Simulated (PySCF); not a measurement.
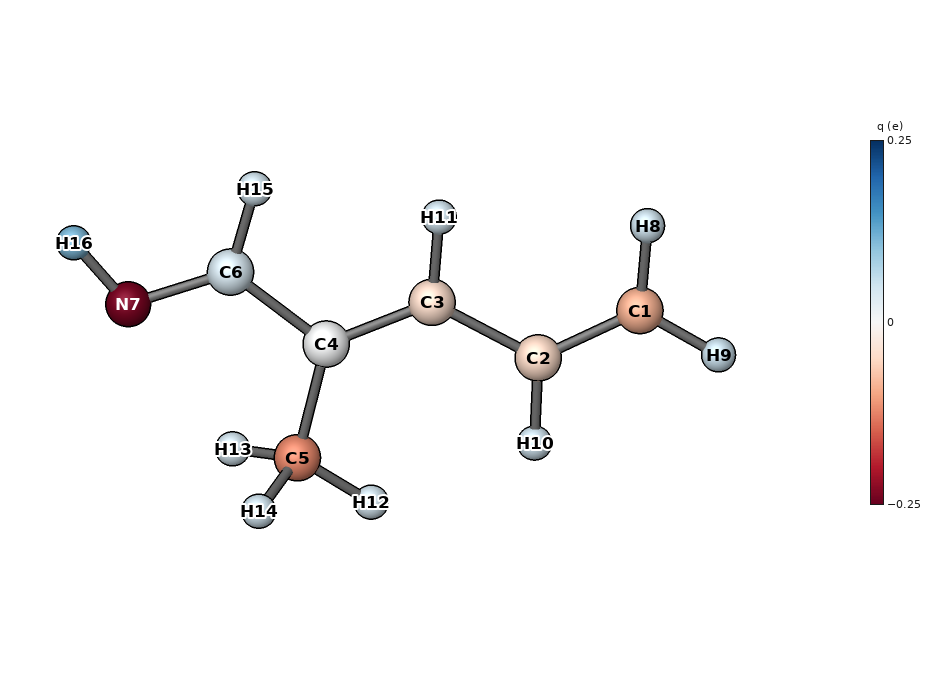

Atoms are coloured by their Hirshfeld charges. The computed structure is the end point of a PBE0-D3(BJ)/def2-SVP optimisation. No frequency run is at hand to confirm it as a minimum. Method: PBE0/pcSseg-1 in cyclohexane (IEF-PCM) (PySCF 2.14.0).

List the Hirshfeld charges.

| atom | value (e) |
| --- | --- |
| C1 | −0.09 |
| C2 | −0.05 |
| C3 | −0.04 |
| C4 | 0.00 |
| C5 | −0.12 |
| C6 | 0.04 |
| N7 | −0.24 |
| H8 | 0.05 |
| H9 | 0.05 |
| H10 | 0.05 |
| H11 | 0.05 |
| H12 | 0.04 |
| H13 | 0.04 |
| H14 | 0.05 |
| H15 | 0.05 |
| H16 | 0.11 |

The PBE0/pcSseg-1 NMR shielding run behind this (16 atoms in its input) took 19 s on one thread of Intel Xeon 6975P-C, with a peak memory of 0.88 GiB. The host was shared with other jobs, which can slow a run.
